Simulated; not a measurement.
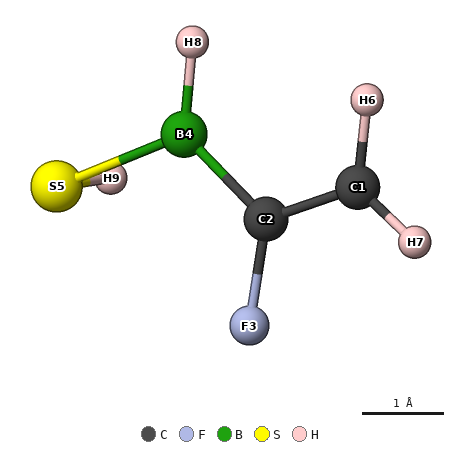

This is the input geometry for a relaxation of C2H4BFS (coarse preliminary run). A ball-and-stick model, seen from a free direction.

The start comes from a force field.

Computed with RKS PBE-D4/def2-SVP.

Input file:
```yaml
crystal:
  periodic: [false, false, false]
  atoms:
    - {symbol: C, position_ang: [0.732500, 0.190400, 1.510800]}
    - {symbol: C, position_ang: [-0.081800, -0.315300, 0.548700]}
    - {symbol: F, position_ang: [-0.643500, -1.545500, 0.732500]}
    - {symbol: B, position_ang: [-0.295900, 0.455600, -0.796100]}
    - {symbol: S, position_ang: [-1.444000, -0.357900, -2.134400]}
    - {symbol: H, position_ang: [1.124900, 1.236200, 1.371700]}
    - {symbol: H, position_ang: [0.901400, -0.302800, 2.424700]}
    - {symbol: H, position_ang: [0.124000, 1.535700, -0.991400]}
    - {symbol: H, position_ang: [-0.329000, -0.942700, -2.683600]}
basis:
  gaussian: {orbitals: def2-SVP}
hamiltonian: {xc: pbe, dispersion: d4}
relax: {f_tol: 0.03, max_steps: 200}
```

Command:
```bash
dft run in.yaml --threads 2 --pin off --events-out ev --progress --plain --max-ram 4352MiB
```

Question: Predict the outcome.

Answer: After 13 accepted moves (14 points after the start) the energy has fallen by 23.2 kcal/mol. Largest force component: 1.8 eV/Å at the start, 0.0098 eV/Å at the end. The line search rejected the trial step at point 10 of the run, counted from 0. H9 moves most after the best rigid fit: 1.17 Å. By element the largest moves are H 1.17 Å, S 0.63 Å, B 0.34 Å, F 0.18 Å, C 0.15 Å. Some distances before and after: B4–S5 1.942 → 1.790 Å, C1–H7 1.052 → 1.102 Å, B4–H8 1.175 → 1.212 Å, C1–H6 1.126 → 1.099 Å. Bond angles that change, for instance: B4–S5–H9 88.5° → 97.0°, C1–C2–B4 120.5° → 124.3°, F3–C2–B4 120.2° → 117.1°. Among other motions, groups turn about B4–S5 by about 90°. The run took 28 s on 2 threads of Arm Neoverse V1, with other jobs on the host.

The structure at the end:

```xyz
9

C     0.6539    0.2856    1.5924
C    -0.0090   -0.3710    0.6129
F    -0.5854   -1.5667    0.9055
B    -0.1603    0.1487   -0.8428
S    -1.0683   -0.8545   -2.0140
H     1.1249    1.2530    1.3709
H     0.7346   -0.1257    2.6110
H     0.3287    1.2085   -1.1678
H    -0.9305   -0.0241   -3.0851
```

After the run, drawn alike:

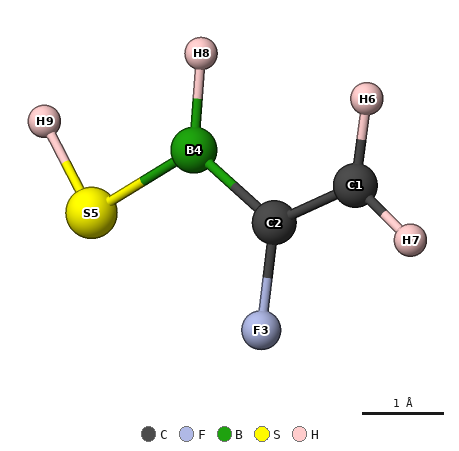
